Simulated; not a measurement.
Mg: single-point calculation

System: Mg (Im-3m, 1 atom in the cell).
Method: DFT, LDA, all-electron LAPW.

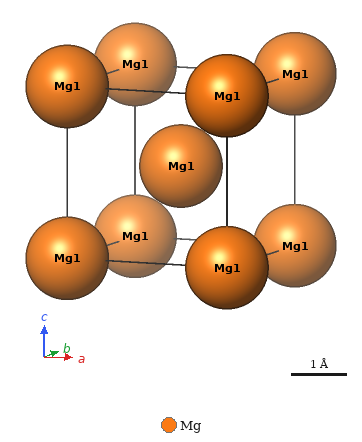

The input geometry (spheres-only view of the cell 2 times as large as that of the calculation, set on its symmetry axes, seen slightly off an axis; atoms are numbered from 1 in the order of the input). An atom can appear more than once, as a periodic image.

### The input
```yaml
crystal:
  lattice:
    - [-1.6005590804, 1.6005590804, 1.6005590804]
    - [1.6005590804, -1.6005590804, 1.6005590804]
    - [1.6005590804, 1.6005590804, -1.6005590804]
  atoms:
    - { symbol: mg, position: [0.0, 0.0, 0.0] }
kpoints:
  mp_grid: { grid: [15, 15, 15] }
scf:
  occupations: { method: fermi_dirac, width: 0.08 }
  max_iter: 50
hamiltonian:
  xc: lda
  pseudopotentials: { kind: all_electron, lapw: { basis_error: 0.001 } }
output:
  forces: true
  stress: true
  eigenvalues: true
  populations: true
```

Machine: 1 thread of Arm Neoverse V1, 112 GiB of memory available, shared host.

Run as:
```bash
dft run input.yaml --threads 1 --pin off --max-ram 2048MiB --backend cpu --events-out ev --progress --plain --runs-dir out
```

### Output
```
Error: YAML parse error: error: line 7 column 17: `mg` is not an element symbol (H … Og, case-exact)
 --> <input>:7:17
  |
5 |     - [1.6005590804, 1.6005590804, -1.6005590804]
6 |   atoms:
7 |     - { symbol: mg, position: [0.0, 0.0, 0.0] }
  |                 ^ `mg` is not an element symbol (H … Og, case-exact)
8 | kpoints:
9 |   mp_grid: { grid: [15, 15, 15] }
  |
```

### What the run reported

| quantity | value |
| --- | --- |
| outcome | refused by the program |
| space group (tolerance 0.01 Å) | Im-3m (229) |

### What went wrong

The input was spoiled on purpose: an unknown element (`crystal.atoms[0].symbol`). The program refused the input: “YAML parse error: error: line 7 column 17: `mg` is not an element symbol (H … Og, case-exact) --> <input>:7:17 | 5 | - [1.6005590804, 1.6005590804, -1.6005590804] 6 | atoms: 7 | - { symbol: mg, position: [0.0, 0.0, 0.0] } | ^ `mg` is not an element symbol (H … Og, case-exact) 8 | kpoints: 9 | mp_grid: { grid: [15, 15, 15] } |”

Cost: the run behind this lasted 0.03 s of wall time on one thread of Arm Neoverse V1. The machine was shared with other jobs. The program was a development build.
